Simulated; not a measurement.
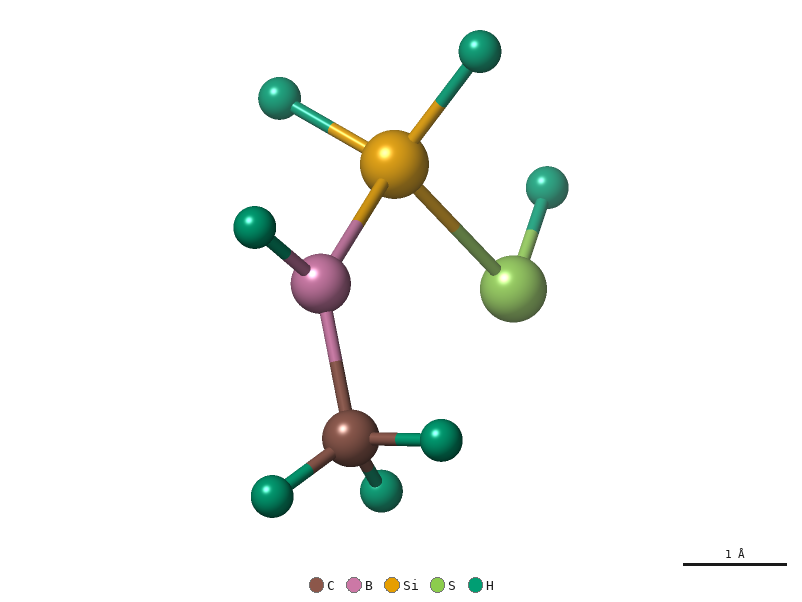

The picture shows a molecular structure as a ball-and-stick model.

The geometry was computed by an optimisation with PBE0-D4/def2-TZVP.

What is the molecular formula?

CH₇BSSi, 11 atoms: 1 carbon, 7 hydrogen, 1 boron, 1 sulfur and 1 silicon.

Does it have rings?

It has no ring.

Count the bonded pairs by element.

3 C–H, 2 Si–H, 1 C–B, 1 B–Si, 1 S–Si, 1 B–H, 1 S–H.

The parts below concern this one geometry. Atoms keep their numbers from picture to picture.

## Geometry

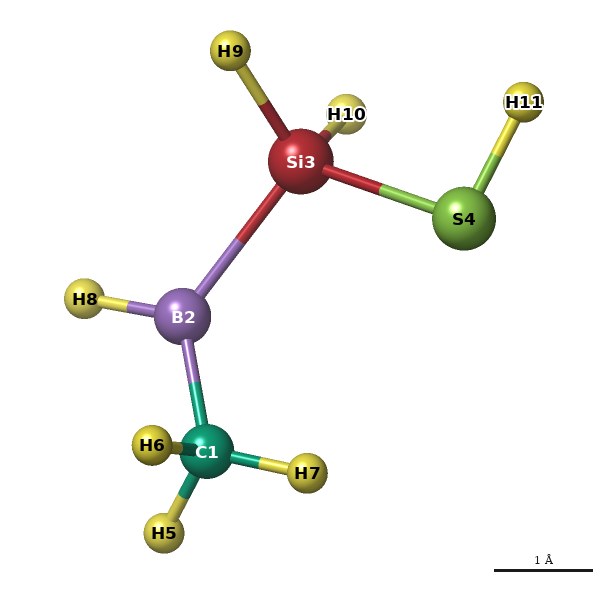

Atoms carry their numbers in the input.

Give the bond lengths.

```tsv
bond	length (Å)	order
C1–B2	1.547	single
C1–H5	1.092	single
C1–H6	1.106	single
C1–H7	1.091	single
B2–Si3	2.016	single
B2–H8	1.201	single
Si3–S4	2.149	single
Si3–H9	1.492	single
Si3–H10	1.492	single
S4–H11	1.343	single
```

## Dipole moment

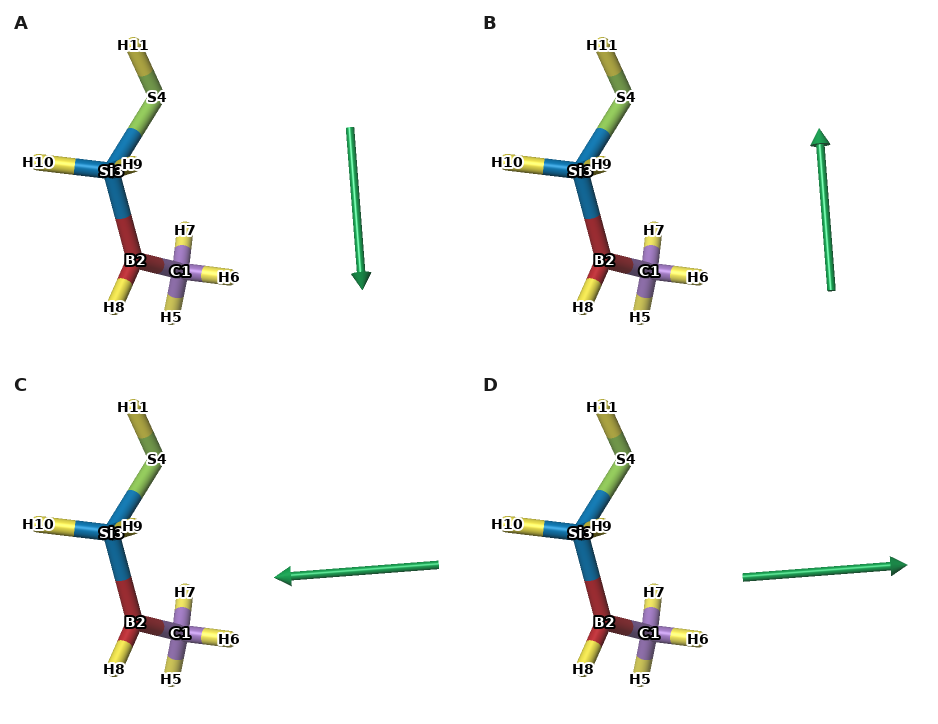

The same molecule four times, each with an arrow. Properties computed with RKS r2SCAN-D4/def2-TZVPP.

Which arrow points along the dipole moment, from the negative to the positive end?

A. The dipole moment is 0.76 D; it points from the side of H11 to the side of H5, H8 (the outermost atoms at the two ends).

## Charges

The questions are on Mulliken charges. Properties computed with RKS PBE0-D4/def2-TZVP.

List the Mulliken charges.

```
atom  value (e)
  C1      −0.41
  B2       0.02
 Si3       0.12
  S4      −0.34
  H5       0.15
  H6       0.15
  H7       0.15
  H8       0.03
  H9      −0.02
 H10      −0.02
 H11       0.17
```

## Vibrations

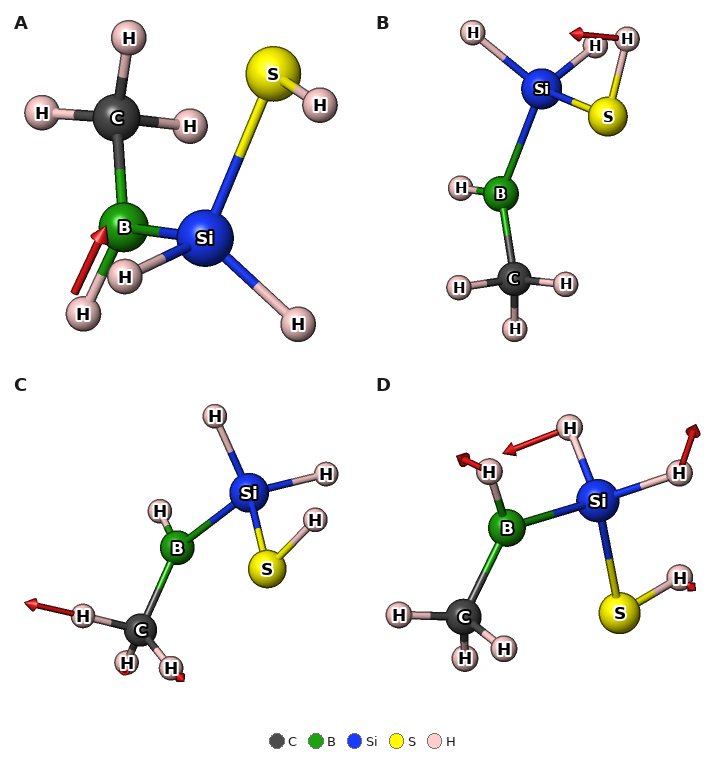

4 normal modes of one molecule or complex, as arrows. Harmonic vibrations computed with RKS PBE0-D4/def2-TZVP at a stationary point of the same level.

Match the panels to the wavenumbers 178 cm⁻¹, 400 cm⁻¹, 2584 cm⁻¹, 2980 cm⁻¹.

A: 2584 cm⁻¹, B–H stretching
B: 178 cm⁻¹, a torsion or out-of-plane motion in which bond lengths and bond angles hardly change
C: 2980 cm⁻¹, C–H stretching
D: 400 cm⁻¹, B–Si–H bending

Mulliken values depend strongly on the basis set and can even reverse the polarity of a bond.

Wall-clock times with 11 atoms in the input: r2SCAN-D4/def2-TZVPP single point, 6 s; PBE0-D4/def2-TZVP relaxation, 40 s; PBE0-D4/def2-TZVP vibrational analysis, 2.7 min. They ran on 2 threads of Arm Neoverse V2. Launch command: `dft run in.yaml --threads 2 --pin off --events-out ev --progress --plain --max-ram 4352MiB`. Each time covers all that its run computed. The hosts were shared, so the times are rough. The program was a development build.
